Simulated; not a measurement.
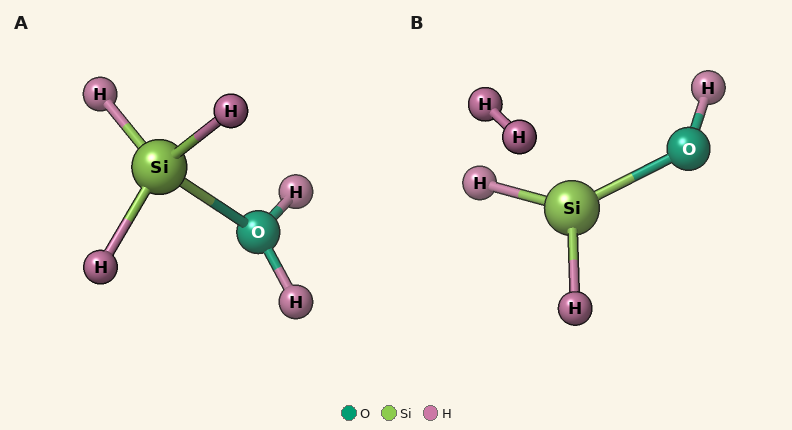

2 stationary structures of one formula. State: charge +1, singlet. Geometries: PBE0-D4/def2-TZVP. Electronic energies: RHF-CCSD(T) (frozen core)/def2-TZVPP, without zero-point energy. No frequency run is at hand to confirm each as a minimum. Each is one conformer, not always the lowest.

**Which is lowest in energy, and by how much?**

A is lowest (Cs); B lies 0.823 eV above it.

Give E(B) − E(A) in eV at these levels too: B3LYP-D4/def2-TZVPP; r2SCAN-D4/def2-TZVPP; PBE0-D4/def2-TZVPP; RHF-CCSD(T) (frozen core)/def2-TZVPP; ωB97M-V/def2-TZVPP; PBE-D4/def2-TZVPP.

```tsv
level	E(B) − E(A) (eV)
B3LYP-D4/def2-TZVPP	+0.733
r2SCAN-D4/def2-TZVPP	+0.716
PBE0-D4/def2-TZVPP	+0.797
RHF-CCSD(T) (frozen core)/def2-TZVPP	+0.823
ωB97M-V/def2-TZVPP	+0.785
PBE-D4/def2-TZVPP	+0.682
```

Cost: 12 timed runs behind this (inputs of 7 atoms) needed 0.75 to 6.5 s of wall time each (median 1.4 s), on 2 threads of Arm Neoverse V2. The hosts were shared, and the program was a development build.
